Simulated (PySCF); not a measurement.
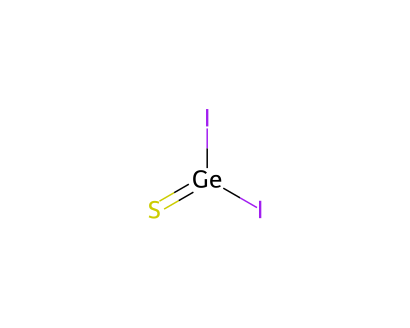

Question: Write the SMILES.

Answer: [S]=[Ge]([I])[I]

Question: What is the molecular formula?

Answer: GeSI2.

Question: An optimisation with PBE0/def2-SVP with core potentials gave a structure of which point group?

Answer: C2v.

The parts below concern this one geometry. Atoms keep their numbers from picture to picture. Computed geometry: PBE0/def2-SVP with core potentials optimisation.

## Shape

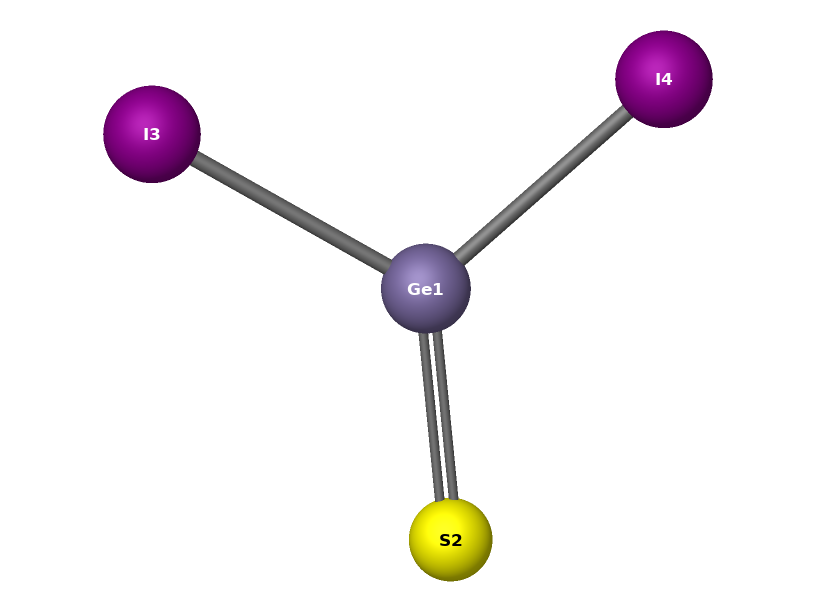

The atoms are numbered.

What are the angles S2–Ge1–I3, I3–Ge1–I4?

```json
{"angle": "S2–Ge1–I3", "degrees": "125.9"}
{"angle": "I3–Ge1–I4", "degrees": "108.2"}
```

## Electronic properties

Method: RKS-based PBE0, Ge def2-SVP, S def2-SVP, I def2-SVP with ECP28; scalar-relativistic core potentials; density fitting (PySCF 2.14.0).

Question: Estimate the ideal-gas entropy at 298 K (rigid rotor, harmonic).

Answer: 369.8 J/(mol K).

Question: Give the LUMO energy (Kohn–Sham orbital) at this level.

Answer: −3.18 eV.

Question: Give the HOMO energy (Kohn–Sham orbital) at this level.

Answer: −7.36 eV.

Question: What is the mean static polarisability?

Answer: 100.0 bohr³.

## Bond orders

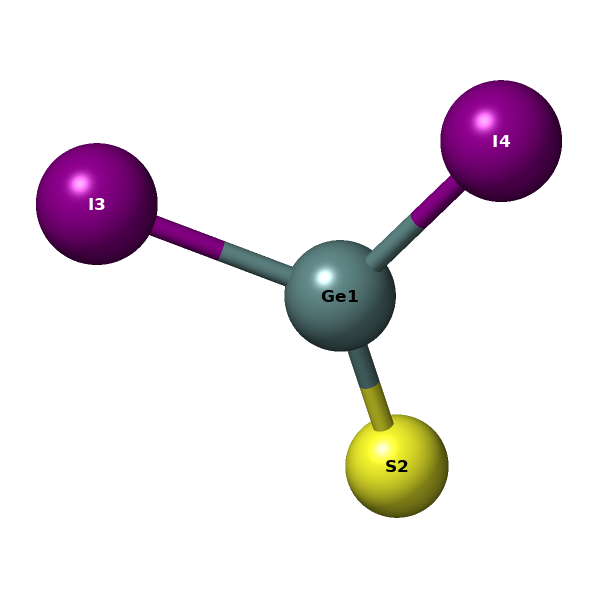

Every bond is drawn as one stick. Computed with PBE0/def2-SVP, core potentials on I (PySCF 2.14.0).

List the Mayer bond orders of Ge1–S2, Ge1–I3 (one bond of each equivalent set).

| bond | Mayer order | length (Å) |
| --- | --- | --- |
| Ge1–S2 | 1.97 | 2.021 |
| Ge1–I3 | 1.03 | 2.495 |

## Charges

The questions are on atomic polar tensor charges. Level of theory: RKS-based PBE0, Ge def2-SVP, S def2-SVP, I def2-SVP with ECP28; scalar-relativistic core potentials; density fitting (PySCF 2.14.0).

List the atomic polar tensor charges.

```tsv
atom	value (e)
Ge1	1.28
S2	−0.52
I3	−0.38
I4	−0.38
```

Run time: the PySCF run behind this (4 atoms in its input) took 40 s of wall time on 4 threads (processor not recorded).
